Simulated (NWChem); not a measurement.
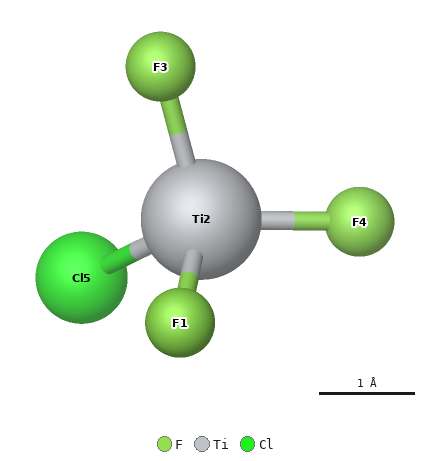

**Figure 1.** The structure (ball-and-stick view, seen at a tilt; atoms are numbered from 1 in the order of the input). Sticks mark near contacts. Bond lengths as drawn: Cl–Ti 2.17 Å and F–Ti 1.74 Å.

**Run report: TiClF3 (charge −1), single-point calculation**

The run: single-point calculation of TiClF3, charge −1, multiplicity 2. Method and program: RPBE/LANL2DZ, UKS, core potentials lanl2dz ecp (NWChem 7.3.0).

The run did not end well. The geometry is that of the parent species in another charge or spin state. The geometry comes from this level: PBE0-D4/def2-TZVP.

This output came from the following input.

### The input
```python
from ase import Atoms
from ase.calculators.nwchem import NWChem

atoms = Atoms(['F', 'Ti', 'F', 'F', 'Cl'], positions=[
    [-0.887500, -0.378900, 1.468700],
    [0.010100, -0.096600, 0.009600],
    [1.642900, -0.645200, 0.227200],
    [-0.721900, -0.981300, -1.292600],
    [0.006200, 2.028300, -0.454300],
])

calc = NWChem(
    label='sp',
    theory='dft',
    memory='2200 mb',
    basis='"lanl2dz ecp"',
    basispar='spherical',
    charge=-1,
    ecp={'Ti library': '"lanl2dz ecp"', 'Cl library': '"lanl2dz ecp"'},
    dft={'xc': 'rpbe cpbe96', 'mult': '2', 'grid': 'medium', 'iterations': '150', 'mulliken': None, 'print': 'low'},
    task='energy',
)
atoms.calc = calc

print("Total energy (eV):", round(atoms.get_potential_energy(), 6))
```

### File sp.nwi
```
title "sp"

permanent_dir sp

scratch_dir sp

start sp

geometry units angstrom nocenter noautosym noautoz
  F  -8.8749999999999996e-01 -3.7890000000000001e-01 1.4686999999999999e+00
  Ti 1.0100000000000000e-02 -9.6600000000000005e-02 9.5999999999999992e-03
  F  1.6429000000000000e+00 -6.4520000000000000e-01 2.2720000000000001e-01
  F  -7.2189999999999999e-01 -9.8129999999999995e-01 -1.2926000000000000e+00
  Cl 6.1999999999999998e-03 2.0283000000000002e+00 -4.5429999999999998e-01
end

charge -1

memory 2200 mb

basis spherical noprint
   * library "lanl2dz ecp"
end

ecp
  Ti library "lanl2dz ecp"
  Cl library "lanl2dz ecp"
end
dft
  xc rpbe cpbe96
  mult 2
  grid medium
  iterations 150
  mulliken
  print low
end

task dft energy
```

Run as:
```bash
export ASE_NWCHEM_COMMAND="nwchem PREFIX.nwi > PREFIX.nwo"
python run.py
```

### What the run reported

| quantity | value |
| --- | --- |
| outcome | stopped at the time limit |
| hardware | 1 thread of AMD EPYC (Zen 5), 16 GiB of memory available, shared host |
| wall time | 75 s |
| peak memory | 0.078 GiB |

### What went wrong

The run was cut off by its time limit, so the output is incomplete.
